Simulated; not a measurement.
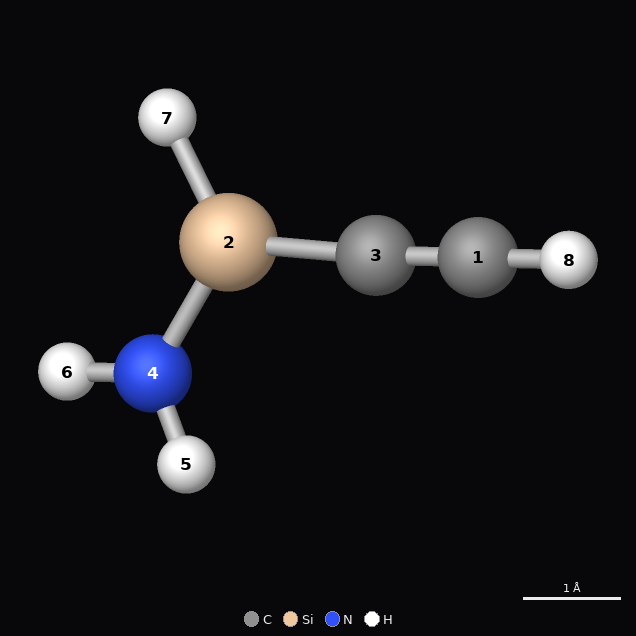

Atoms carry their numbers in the input. Charge +1, singlet. The computed structure is the end point of a PBE0-D4/def2-TZVP optimisation. No frequency run is at hand to confirm it as a minimum.

What are the angles C3–C1–H8, C3–Si2–N4, C3–Si2–H7, N4–Si2–H7, C1–C3–Si2, Si2–N4–H5, Si2–N4–H6, H5–N4–H6?

| angle | degrees |
| --- | --- |
| C3–C1–H8 | 179.7 |
| C3–Si2–N4 | 119.8 |
| C3–Si2–H7 | 123.0 |
| N4–Si2–H7 | 117.2 |
| C1–C3–Si2 | 176.6 |
| Si2–N4–H5 | 123.8 |
| Si2–N4–H6 | 123.2 |
| H5–N4–H6 | 113.1 |

Cost: the PBE0-D4/def2-TZVP run behind this (8 atoms in its input) needed 37 s (wall time) on 2 threads of Intel Xeon Platinum 8259CL. The host was shared with other jobs. The program was a development build.
